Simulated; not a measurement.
CH₂ClFIn: single-point calculation

- system: CH₂ClFIn, multiplicity 2
- method: MP2/def2-SVP, UHF, core potentials def2-SVP

The geometry was optimised with B3LYP/def2-SVP.

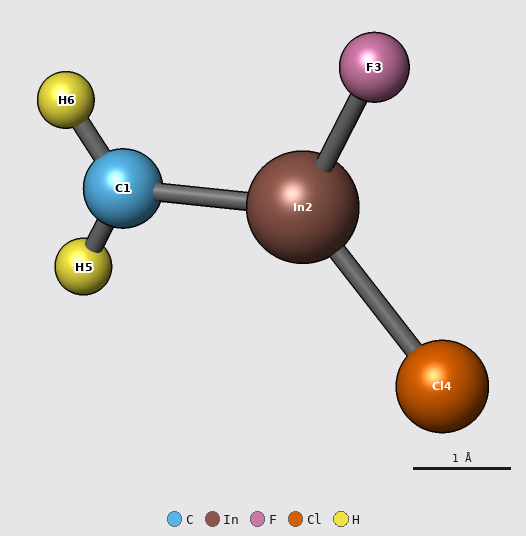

**Figure 1.** The structure (ball-and-stick view, seen at an oblique angle; atoms are numbered from 1 in the order of the input). Sticks mark near contacts.

### Results in brief

- outcome: converged
- total energy: −787.467214 hartree
- SCF energy: −786.954534 hartree
- MP2 energy: −787.467214 hartree
- correlation energy: −0.512680 hartree
- basis functions: 82
- ⟨S²⟩: 0.765
- SCF solution under orbital rotations: stable
- hardware: 1 thread of Arm Neoverse N1, 24 GiB of memory available, shared host
- wall time: 2.9 s
- peak memory: 0.17 GiB

### Input file
```yaml
crystal:
  periodic: [false, false, false]
  atoms:
    - {symbol: C, position_ang: [-0.618387, 0.776043, 0.374994]}
    - {symbol: In, position_ang: [0.333050, -0.948551, -0.386946]}
    - {symbol: F, position_ang: [2.230128, -1.318215, -0.037411]}
    - {symbol: Cl, position_ang: [-0.624390, -2.642996, -1.708447]}
    - {symbol: H, position_ang: [-1.675810, 0.980197, 0.179089]}
    - {symbol: H, position_ang: [-0.070990, 1.503321, 0.983421]}
basis:
  gaussian:
    orbitals: def2-SVP
total_charge: 0
magnetization:
  spin_polarized: true
  initial_magnetization: 1
correlation:
  method: mp2
  frozen_orbitals: {C: 1, Cl: 5, F: 1, H: 0, In: 4}
```

Run as:
```bash
dft run input.yaml --threads 1 --pin off --max-ram 3480MiB --events-out events.jsonl --progress --plain --runs-dir runs
```

### Log
```
Functional definition: HF
  name "HF"
  exchange = exact_x
  correlation = 0
877 factors; integrals over basis functions are off by at most 8.7e-4 eV
mean field evaluation 1: about -21411.2253 eV, gradient 2.5e1 eV
mean field evaluation 2: about -21411.3020 eV, gradient 2.5e1 eV
mean field evaluation 4: about -21414.0700 eV, gradient 1.9e0 eV
mean field evaluation 8: about -21414.1195 eV, gradient 3.6e-1 eV
mean field evaluation 16: about -21414.1238 eV, gradient 8.7e-6 eV
mean field -21414.12378843 eV, -786.9545342105 hartree, gradient 8.7e-6 eV, S^2 0.765125; 0 other end points of the search recorded, 0 dependent functions left out
11 core orbitals not correlated: weight in the atoms' cores, before any rotation towards them, 1.000 or more for the frozen orbitals, at most 0.000 for the correlated occupied ones
reference -21414.12378843 eV, -786.9545342105 hartree; 17, 16 occupied and 54, 55 virtual orbitals, 877 factors
second order -13.95073978 eV of doubles, -0.00000000 eV of singles
Total energy: -21428.07452822 eV, -787.4672144413 hartree
```
